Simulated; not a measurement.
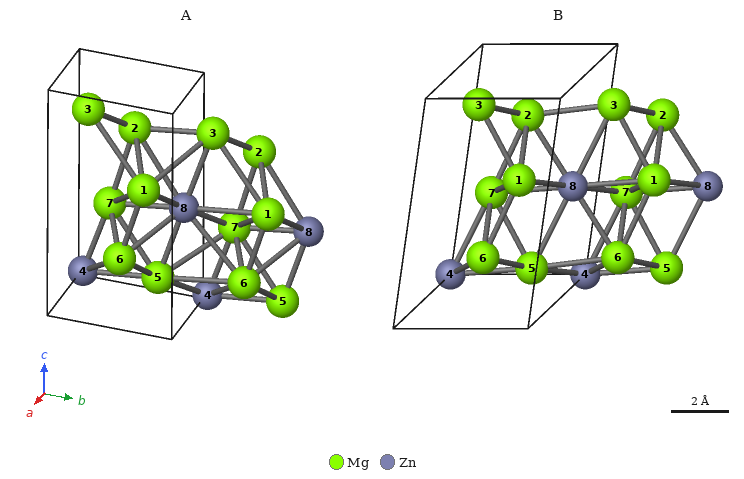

Two geometries of a crystal of Mg$_{3}$Zn (built on the Li3Bi-225 type type), drawn at one scale. One is the start of a relaxation, the other its converged end. The picture is a ball-and-stick view of the cell of the calculation, reduced to other axes, repeated 1 × 2 × 1 with one cell outlined, seen slightly off an axis. Lengths and directions refer to the drawn axes.

Method: DFT, PBEsol, plane waves, PAW. Settings: plane-wave cutoff 420 eV; k-point mesh 4 × 4 × 4; occupations fermi dirac; smearing width 0.05 eV; no spin polarisation; cell and atoms relaxed; force threshold 0.01 eV/Å; at most 120 steps.

Which geometry has the lower energy?

Structure B is the relaxed one. Case: shaken. Zn4 moves most relative to the cell: 0.24 Å along [−1 −2 −1]. Largest moves by element: Zn 0.24 Å, Mg 0.22 Å. Cell: a 4.791 → 5.255 Å (+9.7 %), b 4.815 → 5.255 Å (+9.1 %), c 8.351 → 8.455 Å (+1.2 %), α 105.8° → 88.6°, β 90.9° → 101.9°, γ 119.6° → 135.0°. Volume +0.3 %. Some distances before and after: Mg6–Zn8 3.207 → 4.405 Å, Mg5–Mg7 3.477 → 4.644 Å, Mg1–Mg3 3.495 → 4.644 Å, Mg1–Mg7 3.276 → 4.166 Å. Among the angles between lasting bonds that change: Mg1–Zn8–Mg7 63.4° → 92.0°, Mg7–Zn8–Mg7 112.6° → 88.0°, Mg1–Zn8–Mg1 110.1° → 88.0°. The space group (tolerance 0.01 Å) goes from P1 (No. 1) to C2/m (No. 12). Over 21 accepted moves (25 points after the start) the energy falls by 94.5 meV per atom. Largest force component: 0.85 eV/Å at the start, 0.0034 eV/Å at the end. Pressure: 0.78 GPa at the start and 0.01 GPa at the end. The line search rejected the trial steps at points 14, 22 of the run. The SCF was repeated twice at an unchanged geometry on a basis and grid sized afresh for the cell, which shifted the energy by 8.3 meV per atom at most.

Timing: the PBEsol relaxation behind this (8 atoms in its input) took 5 min of wall time on 2 threads of Arm Neoverse V1, with a peak memory of 0.53 GiB. Command: `dft run input.yaml --threads 2 --pin off --max-ram 2211MiB --backend cpu --events-out ev --progress --plain --runs-dir out`. The host was shared with other jobs. The program was a development build.
